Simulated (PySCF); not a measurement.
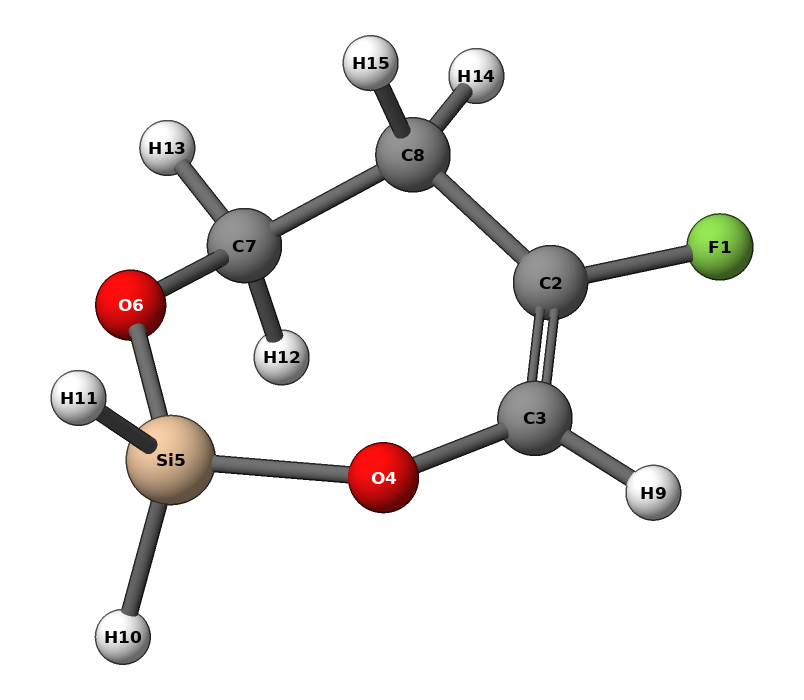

The questions are on isotropic NMR shieldings of the C atoms. Computed geometry: GFN2-xTB optimisation. No frequency run is at hand to confirm it as a minimum. Level of theory: GIAO PBE0/pcSseg-1 NMR shielding, non-relativistic, gas phase (PySCF 2.14.0).

Question: Which C atom is the most shielded (lowest chemical shift)?

Answer: C8 (146.6 ppm).

Question: Which C atom is the least shielded (highest chemical shift)?

Answer: C2 (26.1 ppm).

Question: How wide is the range of C shifts?

Answer: 120.5 ppm.

List the isotropic NMR shieldings of the C atoms.

| atom | σ (ppm) |
| --- | --- |
| C2 | 26.1 |
| C3 | 49.9 |
| C7 | 119.3 |
| C8 | 146.6 |

The geometry is semi-empirical. Around Si such bond lengths and angles can be off by a tenth of an ångström or more and by several degrees, and values that hang on the shape move with them.

Timing: the PBE0/pcSseg-1 NMR shielding run behind this (15 atoms in its input) took 49 s (wall time) on one thread of Arm Neoverse N1, with a peak memory of 0.81 GiB. The host was shared, so the time is rough.
